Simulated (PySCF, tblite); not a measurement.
# Si₂₈H₄₀: electronic excitations, NMR shifts, part 2 of 2

tblite 0.8.0 and PySCF 2.14.0. Atoms count from 0. Earlier steps stand in the parts before.

## 4. NMR shifts: GIAO KT3/pcSseg-1

What the job is given:

```
{"job": {"kind": "nmr", "xc": "KT3", "basis": "pcSseg-1", "pop": false}, "charge": 0, "multiplicity": 1}
Si    -1.309813    -1.353675    -1.354957
Si    -6.807170    -1.365615    -1.366017
Si     1.311310    -1.353679     1.353313
Si     0.000537    -2.729239    -0.000619
Si    -4.135744    -1.341815     1.341069
Si    -5.461913    -2.712833    -0.007188
Si     1.311475     1.354368    -1.354254
Si     0.000822     0.000647    -2.730057
Si    -4.136376     1.341677    -1.341203
Si    -5.461961    -0.006989    -2.712621
Si    -1.310479     1.354276     1.353532
Si     0.000126     2.729852    -0.000690
Si    -0.000024     0.000085     2.728938
Si    -2.712588     0.000180    -0.000195
Si    -6.806790     1.365621     1.366629
Si    -5.462116     2.712542     0.007737
Si    -5.461402     0.006225     2.712532
Si    -8.133726    -0.000101     0.000732
Si     4.136949    -1.340437    -1.340800
Si     6.807669    -1.364451     1.366574
Si     5.462981    -2.711543     0.007694
Si     6.807117     1.367420    -1.364750
Si     5.462232     0.008299    -2.711761
Si     8.133750     0.001014     0.000343
Si     4.136311     1.342667     1.342363
Si     5.462222     2.714144    -0.005573
Si     5.462219    -0.005703     2.713415
Si     2.713737     0.000607     0.000338
H     -2.243833    -2.162914    -2.164222
H     -7.674561    -2.208928    -2.209418
H      2.245095    -2.163014     2.163112
H      0.864428    -3.640015    -0.763564
H     -0.863217    -3.640168     0.762558
H     -3.222051    -2.163102     2.161789
H     -4.602359    -3.597484    -0.804275
H     -6.279453    -3.651783     0.775176
H      2.245623     2.163944    -2.163101
H      0.864520    -0.762465    -3.641003
H     -0.862545     0.763911    -3.641129
H     -3.222882     2.163124    -2.162401
H     -4.601540    -0.803992    -3.596241
H     -6.279060     0.774702    -3.652132
H     -2.244633     2.163334     2.162741
H     -0.863950     3.640432    -0.763955
H      0.863456     3.641610     0.762058
H     -0.863663    -0.763256     3.639960
H      0.863243     0.762903     3.640752
H     -7.673860     2.208741     2.210612
H     -6.279814     3.651746    -0.773851
H     -4.602472     3.597234     0.804285
H     -6.278645    -0.775835     3.651745
H     -4.602116     0.802475     3.597854
H     -9.048422    -0.813590     0.813893
H     -9.048603     0.813496    -0.812130
H      3.223705    -2.161877    -2.162104
H      7.674712    -2.207850     2.210344
H      6.280598    -3.650640    -0.774243
H      4.603482    -3.596648     0.803870
H      7.674001     2.211199    -2.208433
H      6.279936    -0.772944    -3.651171
H      4.602170     0.804997    -3.595853
H      9.047586    -0.812485    -0.813301
H      9.048977     0.813761     0.813144
H      3.222297     2.163316     2.163299
H      4.602859     3.599822    -0.801341
H      6.280357     3.652111     0.777058
H      4.603011    -0.801903     3.598904
H      6.279645     0.776789     3.652179
```

With the program's defaults for keys left out, this is: GIAO KT3/pcSseg-1 NMR shielding, non-relativistic, gas phase.

The log of the run:

```text
start: PBE on a coarse grid of 65998 points
cycle   1  E = -8125.4903587530  dE =  1.221e+00  |g| = 4.384e-01  |ddm| = 8.498e+00
cycle   2  E = -8125.5078618984  dE = -1.750e-02  |g| = 3.394e-01  |ddm| = 1.153e+00
cycle   3  E = -8125.5247228520  dE = -1.686e-02  |g| = 2.211e-01  |ddm| = 1.110e+00
cycle   4  E = -8125.5438216342  dE = -1.910e-02  |g| = 3.315e-02  |ddm| = 5.564e-01
cycle   5  E = -8125.5441470981  dE = -3.255e-04  |g| = 1.821e-02  |ddm| = 1.107e-01
cycle   6  E = -8125.5442683512  dE = -1.213e-04  |g| = 4.739e-03  |ddm| = 4.320e-02
final grid: 492514 points
cycle   7  E = -8194.9325524414  dE = -1.516e-01  |g| = 6.363e-01  |ddm| = 1.655e+00
cycle   8  E = -8194.9482101262  dE = -1.566e-02  |g| = 2.988e-01  |ddm| = 8.023e-01
cycle   9  E = -8194.9534947254  dE = -5.285e-03  |g| = 4.893e-02  |ddm| = 3.334e-01
cycle  10  E = -8194.9543786554  dE = -8.839e-04  |g| = 1.194e-02  |ddm| = 1.200e-01
cycle  11  E = -8194.9544258564  dE = -4.720e-05  |g| = 3.259e-03  |ddm| = 3.248e-02
cycle  12  E = -8194.9544333281  dE = -7.472e-06  |g| = 1.025e-03  |ddm| = 9.752e-03
cycle  13  E = -8194.9544403498  dE = -7.022e-06  |g| = 5.023e-04  |ddm| = 3.167e-03
cycle  14  E = -8194.9544271351  dE =  1.321e-05  |g| = 1.352e-04  |ddm| = 1.297e-03
cycle  15  E = -8194.9544315451  dE = -4.410e-06  |g| = 1.993e-05  |ddm| = 3.259e-04
converged SCF energy = -8194.9544315451

GIAO shielding tensors (ppm)
atom      isotropic    diamagn.    paramagn.     s11        s22        s33       span
  0 Si     474.335     885.078    -410.743    458.737    479.272    484.998     26.261
  1 Si     483.420     884.730    -401.311    476.561    479.966    493.731     17.170
  2 Si     474.376     885.081    -410.706    458.786    479.292    485.049     26.262
  3 Si     469.207     885.065    -415.858    450.345    460.755    496.522     46.177
  4 Si     473.902     884.540    -410.638    456.656    480.445    484.604     27.947
  5 Si     466.892     884.269    -417.377    448.319    461.282    491.076     42.757
  6 Si     474.372     885.081    -410.709    458.736    479.317    485.064     26.328
  7 Si     469.227     885.063    -415.836    450.335    460.798    496.548     46.213
  8 Si     473.884     884.537    -410.653    456.658    480.426    484.569     27.911
  9 Si     466.959     884.275    -417.316    448.416    461.325    491.138     42.722
 10 Si     474.382     885.083    -410.701    458.800    479.321    485.024     26.224
 11 Si     469.199     885.063    -415.864    450.262    460.743    496.593     46.331
 12 Si     469.203     885.063    -415.860    450.201    460.812    496.596     46.394
 13 Si     464.203     884.434    -420.231    443.937    473.382    475.290     31.353
 14 Si     483.450     884.734    -401.284    476.565    479.958    493.826     17.261
 15 Si     466.968     884.272    -417.304    448.347    461.346    491.210     42.862
 16 Si     466.980     884.271    -417.290    448.297    461.367    491.277     42.980
 17 Si     465.833     882.886    -417.053    452.215    458.620    486.663     34.449
 18 Si     473.960     884.533    -410.573    456.848    480.426    484.607     27.760
 19 Si     483.471     884.735    -401.264    476.545    480.019    493.850     17.305
 20 Si     466.967     884.274    -417.306    448.267    461.388    491.247     42.980
 21 Si     483.457     884.732    -401.275    476.546    480.011    493.814     17.268
 22 Si     466.983     884.275    -417.292    448.379    461.382    491.188     42.810
 23 Si     465.918     882.889    -416.971    452.381    458.674    486.700     34.319
 24 Si     473.898     884.535    -410.637    456.696    480.419    484.579     27.883
 25 Si     466.946     884.268    -417.322    448.337    461.321    491.180     42.843
 26 Si     466.940     884.268    -417.328    448.277    461.324    491.219     42.942
 27 Si     464.299     884.439    -420.139    444.123    473.489    475.285     31.163
 28 H       27.632      34.996      -7.364     22.305     26.738     33.854     11.549
 29 H       27.937      30.359      -2.422     23.587     24.103     36.122     12.535
 30 H       27.631      34.999      -7.368     22.304     26.738     33.851     11.547
 31 H       27.810      33.211      -5.401     22.896     26.976     33.558     10.662
 32 H       27.809      33.210      -5.400     22.896     26.976     33.555     10.660
 33 H       27.648      32.232      -4.584     22.471     27.284     33.189     10.719
 34 H       27.797      31.514      -3.717     23.272     27.377     32.742      9.470
 35 H       27.907      31.644      -3.737     23.858     24.870     34.992     11.135
 36 H       27.633      35.000      -7.367     22.305     26.740     33.853     11.548
 37 H       27.810      33.206      -5.397     22.897     26.975     33.557     10.660
 38 H       27.811      33.207      -5.396     22.898     26.975     33.559     10.661
 39 H       27.645      32.228      -4.583     22.470     27.282     33.185     10.716
 40 H       27.799      31.520      -3.720     23.273     27.384     32.742      9.469
 41 H       27.910      31.648      -3.738     23.858     24.873     34.999     11.142
 42 H       27.633      35.003      -7.370     22.305     26.739     33.855     11.550
 43 H       27.809      33.208      -5.400     22.895     26.977     33.554     10.660
 44 H       27.809      33.207      -5.399     22.895     26.975     33.556     10.661
 45 H       27.808      33.209      -5.401     22.895     26.976     33.554     10.659
 46 H       27.808      33.208      -5.400     22.895     26.975     33.555     10.660
 47 H       27.937      30.362      -2.425     23.586     24.102     36.123     12.537
 48 H       27.909      31.646      -3.736     23.858     24.873     34.997     11.139
 49 H       27.800      31.520      -3.719     23.273     27.381     32.746      9.473
 50 H       27.910      31.646      -3.736     23.859     24.873     34.998     11.139
 51 H       27.801      31.519      -3.719     23.274     27.380     32.748      9.474
 52 H       27.922      29.401      -1.479     24.391     24.506     34.869     10.478
 53 H       27.921      29.400      -1.479     24.390     24.506     34.868     10.478
 54 H       27.647      32.225      -4.578     22.471     27.282     33.189     10.717
 55 H       27.937      30.361      -2.424     23.587     24.100     36.123     12.536
 56 H       27.909      31.646      -3.737     23.859     24.872     34.996     11.137
 57 H       27.801      31.520      -3.720     23.273     27.382     32.747      9.474
 58 H       27.936      30.360      -2.424     23.587     24.100     36.121     12.534
 59 H       27.911      31.651      -3.741     23.859     24.873     34.999     11.141
 60 H       27.801      31.520      -3.719     23.273     27.385     32.744      9.472
 61 H       27.926      29.406      -1.480     24.395     24.510     34.874     10.479
 62 H       27.926      29.404      -1.479     24.390     24.509     34.877     10.487
 63 H       27.649      32.228      -4.579     22.472     27.284     33.191     10.719
 64 H       27.800      31.514      -3.714     23.272     27.378     32.748      9.476
 65 H       27.909      31.645      -3.736     23.860     24.872     34.995     11.135
 66 H       27.800      31.516      -3.716     23.273     27.378     32.748      9.474
 67 H       27.909      31.643      -3.734     23.860     24.871     34.995     11.136
```

Run time: 95 s. Hardware: 4 threads of Arm Neoverse N1, shared host; peak memory 2.3 GiB.

The references, computed at this level on geometries of the same kind, shield at (ppm): 1H TMS 31.76, 29Si TMS 361.7. Their shielding less the atom's gives the shift. The references are single molecules in the gas phase. Atoms listed in one row are averaged.

```
                                atoms                           environment  σ (ppm)  δ (ppm)
                   H28, H30, H36, H42  hydrogen on a silicon bonded to 3 Si    27.63     4.13
                   H33, H39, H54, H63  hydrogen on a silicon bonded to 3 Si    27.65     4.11
   H34, H40, H49, H51, H57 and 3 more  hydrogen on a silicon bonded to 2 Si    27.80     3.96
   H31, H32, H37, H38, H43 and 3 more  hydrogen on a silicon bonded to 2 Si    27.81     3.95
   H35, H41, H48, H50, H56 and 3 more  hydrogen on a silicon bonded to 2 Si    27.91     3.85
                   H52, H53, H61, H62  hydrogen on a silicon bonded to 2 Si    27.92     3.84
                   H29, H47, H55, H58  hydrogen on a silicon bonded to 3 Si    27.94     3.82
                           Si13, Si27                silicon bonded to 4 Si    464.3   -102.6
                           Si17, Si23           silicon bonded to 2 Si, 2 H    465.9   -104.2
Si5, Si9, Si15, Si16, Si20 and 3 more           silicon bonded to 2 Si, 2 H    467.0   -105.3
                 Si3, Si7, Si11, Si12           silicon bonded to 2 Si, 2 H    469.2   -107.5
                 Si4, Si8, Si18, Si24             silicon bonded to 3 Si, H    473.9   -112.2
                  Si0, Si2, Si6, Si10             silicon bonded to 3 Si, H    474.4   -112.7
                Si1, Si14, Si19, Si21             silicon bonded to 3 Si, H    483.4   -121.8
```

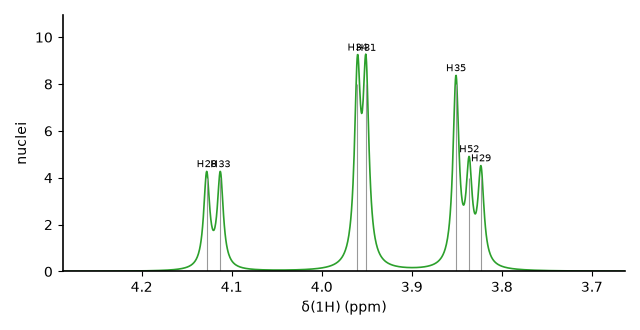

1H lines at the computed shifts, without couplings. Lines are broadened to a width of 0.01 ppm (Lorentzian).

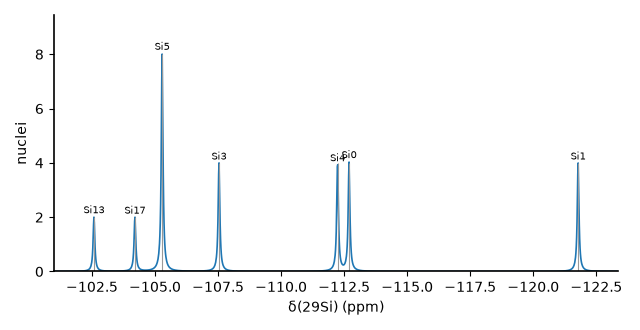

29Si lines at the computed shifts, without couplings. Lines are broadened to a width of 0.08 ppm (Lorentzian).

Ring of atoms Si0, Si2, Si3, Si6, Si7, Si27: NICS(0) -2.2, NICS(1) -1.9, NICS(1)zz 1.7 ppm (means of both faces).

Ring of atoms Si1, Si4, Si5, Si8, Si9, Si13: NICS(0) -2.4, NICS(1) -1.9, NICS(1)zz 2.0 ppm (means of both faces).

Ring of atoms Si1, Si4, Si5, Si14, Si16, Si17: NICS(0) -2.2, NICS(1) -1.9, NICS(1)zz 1.6 ppm (means of both faces).

## 5. Results

What follows sums up all 2 parts.

```
                                                               quantity                                                       value
                                           lowest singlet (PBE0/6-31G*)                                 5.04 eV (246 nm), f = 0.000
                               brightest single state of those computed                                 state 3, 5.08 eV, f = 0.024
                                                         lowest triplet                                                     4.70 eV
                                      vertical ionisation energy (ΔSCF)                                                     8.17 eV
                                  surface potential, least and greatest                                           0.07 V and 0.89 V
  1H shifts against TMS (KT3/pcSseg-1, means over atoms taken as alike)                4.13, 4.11, 3.96, 3.95, 3.85, 3.84, 3.82 ppm
29Si shifts against TMS (KT3/pcSseg-1, means over atoms taken as alike)  -102.6, -104.2, -105.3, -107.5, -112.2, -112.7, -121.8 ppm
```

In words: The lowest singlet, at 5.04 eV, is HOMO−1→LUMO+1 0.41, HOMO→LUMO+2 0.41 and is dark; of the 6 states computed, the strongest absorption comes from states 2 to 3 together at 5.08 eV. The lowest triplet lies 0.33 eV below the lowest singlet (triplets in Tamm-Dancoff, singlets in full TDDFT). The orbital energy would give 7.27 eV for ionisation, ΔSCF gives 8.17 eV. At KT3/pcSseg-1: The widest tensor belongs to Si3, Si7, Si11, Si12: span 46 ppm, with a paramagnetic part of -416 ppm.
